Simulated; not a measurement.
# Geometry relaxation, with input and output: Al32P32O (charge −1) (part 1 of 3)

The run: geometry relaxation of Al32P32O (defect cell, 65 atoms in the cell, total charge −1). Method and program: DFT, PBEsol, PAW, plane waves.

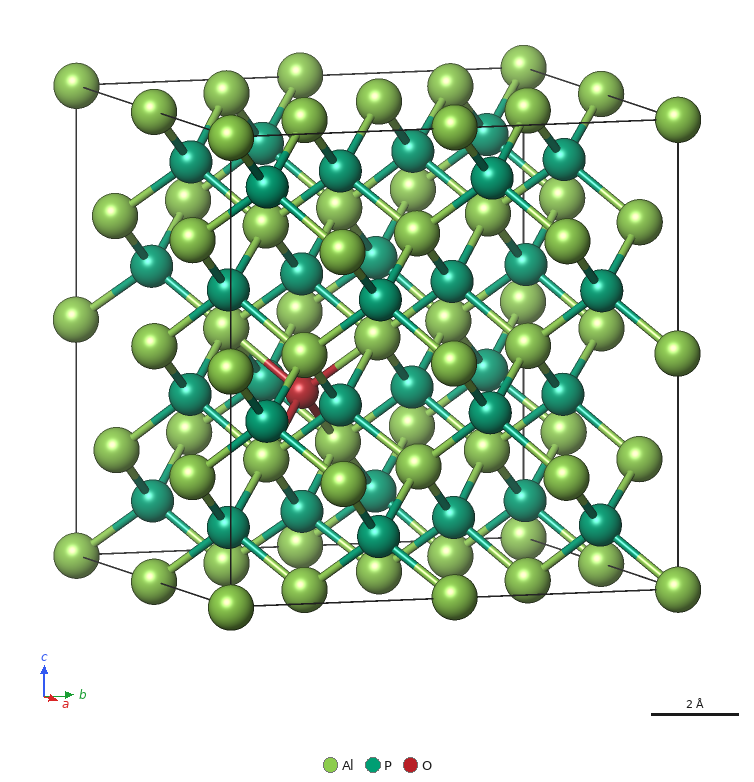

*The structure as given in the input (ball-and-stick view of the cell of the calculation, seen slightly off an axis).*

### Summary

| quantity | value |
| --- | --- |
| outcome | converged |
| electrons treated | 263 |
| free energy | −41057.0889 eV |
| Fermi energy | 4.998 eV |
| net moment of the cell | 0.99 μB |
| largest force (length of the vector) at the end | 0.028 eV/Å |
| hardware | 8 threads of Arm Neoverse-V1, 16 GiB of memory available, shared host |
| wall time | 3 min (CPU time 23 min) |
| peak memory | 2.9 GiB |

### Remarks

The k-point mesh is coarse for a cell of this size, so the results may not be converged.

### The input
```yaml
crystal:
  lattice:
    - [10.940000, 0.000000, 0.000000]
    - [0.000000, 10.940000, 0.000000]
    - [0.000000, 0.000000, 10.940000]
  atoms:
    - { symbol: Al, position: [0.999574, 0.000347, 0.998363] }
    - { symbol: Al, position: [0.998596, 0.999345, 0.500706] }
    - { symbol: Al, position: [0.997526, 0.501256, 0.001054] }
    - { symbol: Al, position: [0.001408, 0.498693, 0.498962] }
    - { symbol: Al, position: [0.501146, 0.000452, 0.998309] }
    - { symbol: Al, position: [0.500366, 0.001449, 0.499451] }
    - { symbol: Al, position: [0.504129, 0.502534, 0.001661] }
    - { symbol: Al, position: [0.498967, 0.500636, 0.499278], spin: 0.091 }
    - { symbol: Al, position: [0.250643, 0.249117, 0.000629] }
    - { symbol: Al, position: [0.248086, 0.249272, 0.500527], spin: 0.091 }
    - { symbol: Al, position: [0.250578, 0.749780, 0.996566] }
    - { symbol: Al, position: [0.248414, 0.745993, 0.497288] }
    - { symbol: Al, position: [0.749725, 0.251161, 0.998764] }
    - { symbol: Al, position: [0.751228, 0.250419, 0.499035] }
    - { symbol: Al, position: [0.746227, 0.751509, 0.999790] }
    - { symbol: Al, position: [0.751920, 0.750123, 0.499578] }
    - { symbol: Al, position: [0.250040, 0.003410, 0.250715] }
    - { symbol: Al, position: [0.251525, 0.999502, 0.749180] }
    - { symbol: Al, position: [0.247280, 0.499336, 0.249300], spin: 0.091 }
    - { symbol: Al, position: [0.251026, 0.501057, 0.747675] }
    - { symbol: Al, position: [0.748246, 0.000669, 0.248406] }
    - { symbol: Al, position: [0.751342, 0.000190, 0.753027] }
    - { symbol: Al, position: [0.749332, 0.506069, 0.251975] }
    - { symbol: Al, position: [0.749148, 0.502986, 0.748047] }
    - { symbol: Al, position: [0.997333, 0.253071, 0.251564] }
    - { symbol: Al, position: [0.001436, 0.249257, 0.745789] }
    - { symbol: Al, position: [0.999325, 0.750639, 0.246080] }
    - { symbol: Al, position: [0.998427, 0.753135, 0.749306] }
    - { symbol: Al, position: [0.501514, 0.251306, 0.249145], spin: 0.091 }
    - { symbol: Al, position: [0.501271, 0.250249, 0.747223] }
    - { symbol: Al, position: [0.496587, 0.746588, 0.249765] }
    - { symbol: Al, position: [0.497639, 0.748364, 0.753259] }
    - { symbol: P, position: [0.123050, 0.127774, 0.123654] }
    - { symbol: P, position: [0.122947, 0.125879, 0.623232] }
    - { symbol: P, position: [0.124088, 0.625392, 0.125852] }
    - { symbol: P, position: [0.127809, 0.625802, 0.623281] }
    - { symbol: P, position: [0.625869, 0.123503, 0.123158] }
    - { symbol: P, position: [0.623474, 0.124349, 0.628424] }
    - { symbol: P, position: [0.626063, 0.627365, 0.125027] }
    - { symbol: P, position: [0.624611, 0.624348, 0.627310] }
    - { symbol: P, position: [0.372945, 0.375537, 0.119770], spin: 0.091 }
    - { symbol: P, position: [0.372444, 0.375167, 0.625021], spin: 0.091 }
    - { symbol: P, position: [0.372701, 0.874821, 0.123468] }
    - { symbol: P, position: [0.376167, 0.875545, 0.626285] }
    - { symbol: P, position: [0.876301, 0.373209, 0.121726] }
    - { symbol: P, position: [0.873958, 0.377752, 0.625178] }
    - { symbol: P, position: [0.873216, 0.870167, 0.126899] }
    - { symbol: P, position: [0.873472, 0.873163, 0.625427] }
    - { symbol: P, position: [0.373306, 0.125412, 0.378256], spin: 0.091 }
    - { symbol: P, position: [0.376493, 0.126020, 0.873308] }
    - { symbol: P, position: [0.371358, 0.622390, 0.374584], spin: 0.091 }
    - { symbol: P, position: [0.372869, 0.623537, 0.876573] }
    - { symbol: P, position: [0.873463, 0.124026, 0.376344] }
    - { symbol: P, position: [0.872520, 0.125355, 0.874702] }
    - { symbol: P, position: [0.873987, 0.623560, 0.375483] }
    - { symbol: P, position: [0.874340, 0.627689, 0.874647] }
    - { symbol: P, position: [0.126577, 0.376387, 0.372424], spin: 0.091 }
    - { symbol: P, position: [0.122519, 0.373661, 0.875396] }
    - { symbol: P, position: [0.123871, 0.874961, 0.373581] }
    - { symbol: P, position: [0.128411, 0.874077, 0.875572] }
    - { symbol: P, position: [0.622607, 0.375165, 0.373494], spin: 0.091 }
    - { symbol: P, position: [0.625418, 0.374141, 0.872093] }
    - { symbol: P, position: [0.625290, 0.871931, 0.377750] }
    - { symbol: P, position: [0.627495, 0.874041, 0.877654] }
    - { symbol: O, position: [0.374612, 0.374820, 0.374049], spin: 0.091 }
  symmetry: { detect: false }
kpoints:
  mp_grid: { grid: [1, 1, 1], shift: [0.25, 0.25, 0.25] }
hamiltonian:
  xc: pbesol
total_charge: -1
magnetization:
  spin_polarized: true
scf:
  occupations: { method: fermi_dirac, width: 0.01 }
relax:
  f_tol: 0.03
  max_steps: 80
  escape_saddle: false
  adjacent_minimum: "off"
output:
  forces: true
  eigenvalues: true
  populations: true
  charged_corrections: { epsilon: 9.8 }
```

Run as:
```bash
dft run in.yaml --threads 8 --pin off --max-ram 15200MiB --runs-dir r --events-out ev --progress --plain
```

### Output
```
Pseudopotentials: kind: paw
Functional definition: PBEsol
  exchange = pbesol_x
  correlation = pbesol_c
Crystal: 65 atoms, lattice volume = 1309.339 Å³
Basis set: ecut = 420 eV, 25677 PW (Γ), exchange–correlation on 150×150×150 points (8 copies of the dense FFT grid, shifted against one another)
Bands: 198, of which v1, the nominal top of the filled ones, is band 132 counted from 1 (131 counted from 0)
Symmetry: 1 space group operations
k-points: 1
Non-local potential: Al, projectors of the file, l = 0: 2, l = 1: 2, l = 2: 1
Non-local potential: P, projectors of the file, l = 0: 2, l = 1: 2, l = 2: 2
Non-local potential: O, projectors of the file, l = 0: 2, l = 1: 2, l = 2: 1
PAW form: soft (Blöchl's): semilocal exchange-correlation on the pseudo side does not see the compensation charge
PAW frozen core: Al, regenerated for the run's functional, and the local potential with it (the file was generated under x = pbe(κ = 0.804, μ = 0.2195149727645171), c = pbe(β = 0.06672455060314922))
PAW frozen core: P, regenerated for the run's functional, and the local potential with it (the file was generated under x = pbe(κ = 0.804, μ = 0.2195149727645171), c = pbe(β = 0.06672455060314922))
PAW frozen core: O, regenerated for the run's functional, and the local potential with it (the file was generated under x = pbe(κ = 0.804, μ = 0.2195149727645171), c = pbe(β = 0.06672455060314922))
PAW one-centre angular grid: Al, 110 points (default); XC on 64 Gauss nodes
PAW one-centre angular grid: P, 110 points (default); XC on 64 Gauss nodes
PAW one-centre angular grid: O, 110 points (default); XC on 64 Gauss nodes
Initial density: superposition of atomic densities (chi_scale 0.1, normalization cell, long waves kept (reshape's long-wave potential 0.61 eV rms))
Starting moments: Σ|m| = 1.001 μB on 11 of 65 sites
Initial wavefunctions: pseudopotential atomic-orbital guess
Functional: x = pbesol(κ = 0.804, μ = 0.12345679012345678), c = pbesol(β = 0.046)
SCF iter   1: F=—  HF=-41082.497193 eV  |F-HF|=—  |Δ(HF+E_count)|=         —  Δρ=4.62e-2 (↑4.62e-2 ↓4.49e-2)  dr2=2.66e2  dr2_m=1.65e-2  M=0.221 μB ∫|m|=0.270 μB  β_m=0.30  ethr=3.10e-3  ⟨swp⟩=9.0  Hψ=2259  notcnv=0  defer=73
preconditioner: auto → Kerker (q_TF=auto, 2.088 Å⁻¹)  [metal: Δε(μ)=0.007 eV  Ē_g=8.723 eV  σ=0.010 eV  W_gap=0.18  n_scr=202 (ndim 8)  ℏωp=16.6 eV  f_vac=0.000  D(μ)=59.46/eV (n_scr^D=484)]
spin=Collinear: Kerker preconditioning applied to the charge; magnetization (m = ρ↑ − ρ↓) channel mixes plain (no charge-response kernel on spin).
SCF iter   2: F=—  HF=-41064.155908 eV  |F-HF|=—  |Δ(HF+E_count)|=    1.83e1  Δρ=2.53e-2 (↑2.53e-2 ↓2.41e-2)  dr2=3.62e1  dr2_m=1.93e-2  M=0.903 μB ∫|m|=0.917 μB  β_m=0.30  ethr=3.10e-3  ⟨swp⟩=4.0  Hψ=1156  notcnv=0  defer=118
preconditioner: auto → Resta (q_TF=auto, 2.088 Å⁻¹)  ε∞=4.7  [insulator: Δε(μ)=0.035 eV  Ē_g=8.598 eV  σ=0.010 eV  W_gap=0.70  n_scr=202 (ndim 8)  ℏωp=16.6 eV  f_vac=0.000  D(μ)=29.66/eV (n_scr^D=178)  ε∞_Penn≈4.7]
spin=Collinear: Resta preconditioning applied to the charge; magnetization (m = ρ↑ − ρ↓) channel mixes plain (no charge-response kernel on spin).
SCF iter   3: F=—  HF=-41057.901999 eV  |F-HF|=—  |Δ(HF+E_count)|=    6.25e0  Δρ=1.40e-2 (↑1.40e-2 ↓1.32e-2)  dr2=1.24e1  dr2_m=1.60e-1  M=0.997 μB ∫|m|=1.014 μB  β_m=0.30  ethr=3.10e-3  ⟨swp⟩=4.0  Hψ=746  notcnv=0  defer=118
SCF iter   4: F=—  HF=-41055.076815 eV  |F-HF|=—  |Δ(HF+E_count)|=    2.83e0  Δρ=1.22e-2 (↑6.13e-3 ↓1.22e-2)  dr2=4.72e0  dr2_m=1.95e-1  M=1.000 μB ∫|m|=1.035 μB  β_m=0.30  ethr=3.10e-3  ⟨swp⟩=3.0  Hψ=754  notcnv=0  defer=118
SCF iter   5: F=—  HF=-41054.554342 eV  |F-HF|=—  |Δ(HF+E_count)|=   5.22e-1  Δρ=3.53e-3 (↑2.70e-3 ↓3.53e-3)  dr2=3.77e-1  dr2_m=4.53e-2  M=1.000 μB ∫|m|=1.032 μB  β_m=0.30  ethr=1.79e-3  ⟨swp⟩=3.0  Hψ=554  notcnv=0  defer=118
SCF iter   6: F=—  HF=-41054.528895 eV  |F-HF|=—  |Δ(HF+E_count)|=   2.54e-2  Δρ=1.97e-3 (↑1.88e-3 ↓1.97e-3)  dr2=1.14e-1  dr2_m=2.03e-2  M=1.000 μB ∫|m|=1.042 μB  β_m=0.30  ethr=1.43e-4  ⟨swp⟩=3.0  Hψ=611  notcnv=0  defer=118
SCF iter   7: F=—  HF=-41054.537147 eV  |F-HF|=—  |Δ(HF+E_count)|=   8.25e-3  Δρ=1.38e-3 (↑1.38e-3 ↓1.21e-3)  dr2=2.45e-2  dr2_m=1.24e-2  M=1.000 μB ∫|m|=1.050 μB  β_m=0.30  ethr=4.34e-5  ⟨swp⟩=4.5  Hψ=562  notcnv=0  defer=118
Mixer restart at iter 7: flushing history
spin-set hold released at iteration 7 (site moments contracting): the magnetisation degrees of freedom join the quasi-Newton model from the next iteration; the mixer history was flushed
SCF iter   8: F=—  HF=-41054.538822 eV  |F-HF|=—  |Δ(HF+E_count)|=   1.67e-3  Δρ=1.06e-3 (↑8.09e-4 ↓1.06e-3)  dr2=6.36e-3  dr2_m=8.98e-3  M=1.000 μB ∫|m|=1.058 μB  β_m=0.42  ethr=9.32e-6  ⟨swp⟩=2.5  Hψ=560  notcnv=0  defer=118
SCF iter   9: F=—  HF=-41054.541452 eV  |F-HF|=—  |Δ(HF+E_count)|=   2.63e-3  Δρ=7.31e-4 (↑6.84e-4 ↓7.31e-4)  dr2=3.26e-3  dr2_m=4.90e-3  M=1.000 μB ∫|m|=1.069 μB  β_m=0.47  ethr=2.42e-6  ⟨swp⟩=2.5  Hψ=666  notcnv=0  defer=118
SCF iter  10: F=—  HF=-41054.545033 eV  |F-HF|=—  |Δ(HF+E_count)|=   3.58e-3  Δρ=7.24e-4 (↑1.86e-4 ↓7.24e-4)  dr2=4.49e-3  dr2_m=2.24e-3  M=1.000 μB ∫|m|=1.083 μB  β_m=0.73  ethr=1.24e-6  ⟨swp⟩=2.5  Hψ=550  notcnv=0  defer=118
SCF iter  11: F=—  HF=-41054.546541 eV  |F-HF|=—  |Δ(HF+E_count)|=   1.51e-3  Δρ=9.42e-4 (↑6.73e-5 ↓9.42e-4)  dr2=5.55e-3  dr2_m=2.87e-3  M=1.000 μB ∫|m|=1.101 μB  β_m=0.35  ethr=1.24e-6  ⟨swp⟩=3.5  Hψ=711  notcnv=0  defer=118
SCF iter  12: F=—  HF=-41054.546991 eV  |F-HF|=—  |Δ(HF+E_count)|=   4.50e-4  Δρ=4.43e-4 (↑9.12e-5 ↓4.43e-4)  dr2=7.08e-4  dr2_m=7.87e-4  M=1.000 μB ∫|m|=1.099 μB  β_m=0.69  ethr=1.24e-6  ⟨swp⟩=2.5  Hψ=647  notcnv=0  defer=118
SCF iter  13: F=—  HF=-41054.548361 eV  |F-HF|=—  |Δ(HF+E_count)|=   1.37e-3  Δρ=4.35e-4 (↑6.23e-5 ↓4.35e-4)  dr2=9.00e-4  dr2_m=7.01e-4  M=1.000 μB ∫|m|=1.108 μB  β_m=0.69  ethr=2.69e-7  ⟨swp⟩=3.5  Hψ=703  notcnv=0  defer=118
SCF iter  14: F=—  HF=-41054.548968 eV  |F-HF|=—  |Δ(HF+E_count)|=   6.07e-4  Δρ=4.86e-4 (↑3.72e-5 ↓4.86e-4)  dr2=1.60e-3  dr2_m=7.91e-4  M=1.000 μB ∫|m|=1.117 μB  β_m=0.55  ethr=2.69e-7  ⟨swp⟩=4.0  Hψ=785  notcnv=0  defer=118
SCF iter  15: F=—  HF=-41054.548807 eV  |F-HF|=—  |Δ(HF+E_count)|=   1.61e-4  Δρ=5.09e-4 (↑3.24e-5 ↓5.09e-4)  dr2=1.77e-3  dr2_m=7.98e-4  M=1.000 μB ∫|m|=1.111 μB  β_m=0.77  ethr=2.69e-7  ⟨swp⟩=3.5  Hψ=806  notcnv=0  defer=118
SCF iter  16: F=—  HF=-41054.549095 eV  |F-HF|=—  |Δ(HF+E_count)|=   2.88e-4  Δρ=2.80e-4 (↑1.93e-5 ↓2.80e-4)  dr2=4.66e-4  dr2_m=2.54e-4  M=1.000 μB ∫|m|=1.113 μB  β_m=0.16  ethr=2.69e-7  ⟨swp⟩=3.5  Hψ=549  notcnv=0  defer=118
SCF iter  17: F=—  HF=-41054.549186 eV  |F-HF|=—  |Δ(HF+E_count)|=   9.18e-5  Δρ=5.39e-5 (↑3.10e-5 ↓5.39e-5)  dr2=4.20e-5  dr2_m=1.61e-5  M=1.000 μB ∫|m|=1.114 μB  β_m=0.59  ethr=1.77e-7  ⟨swp⟩=3.0  Hψ=614  notcnv=0  defer=118
SCF iter  18: F=—  HF=-41054.548376 eV  |F-HF|=—  |Δ(HF+E_count)|=   8.10e-4  Δρ=9.15e-4 (↑2.18e-5 ↓9.15e-4)  dr2=4.62e-3  dr2_m=2.56e-3  M=1.000 μB ∫|m|=1.123 μB  β_m=0.59  ethr=8.56e-9  ⟨swp⟩=24.0  Hψ=3651  notcnv=0
SCF iter  19: F=—  HF=-41054.549112 eV  |F-HF|=—  |Δ(HF+E_count)|=   7.36e-4  Δρ=2.46e-4 (↑1.14e-5 ↓2.46e-4)  dr2=3.33e-4  dr2_m=1.88e-4  M=1.000 μB ∫|m|=1.113 μB  β_m=0.48  ethr=1.60e-8  ⟨swp⟩=4.5  Hψ=1114  notcnv=0  defer=36
SCF iter  20: F=—  HF=-41054.549200 eV  |F-HF|=—  |Δ(HF+E_count)|=   8.83e-5  Δρ=9.79e-5 (↑5.80e-6 ↓9.79e-5)  dr2=5.44e-5  dr2_m=2.84e-5  M=1.000 μB ∫|m|=1.116 μB  β_m=0.54  ethr=1.60e-8  ⟨swp⟩=4.0  Hψ=753  notcnv=0  defer=36
relax step   1: F+E_penalty+E_count = -41054.54920953 eV  Δ(F+E_penalty+E_count) = +0.000e0 eV  max|allowed force component| = 1.351e0 eV/Å  Δτ_max = 0.0000 Å  (23 SCF iters, dr2 threshold 2.25e-5 eV, accepted)
Initial density: handed on by an earlier stage of this run
Starting moments: Σ|m| = 1.001 μB on 11 of 65 sites; this step starts from the density that it was given
Initial wavefunctions: those handed on with the density
preconditioner: auto → Resta (q_TF=auto, 2.088 Å⁻¹)  ε∞=4.9  [insulator: Δε(μ)=0.146 eV  Ē_g=8.433 eV  σ=0.010 eV  W_gap=1.00  n_scr=202 (ndim 8)  ℏωp=16.6 eV  f_vac=0.000  D(μ)=0.14/eV (n_scr^D=0)  ε∞_Penn≈4.9]
spin=Collinear: Resta preconditioning applied to the charge; magnetization (m = ρ↑ − ρ↓) channel mixes plain (no charge-response kernel on spin).
```
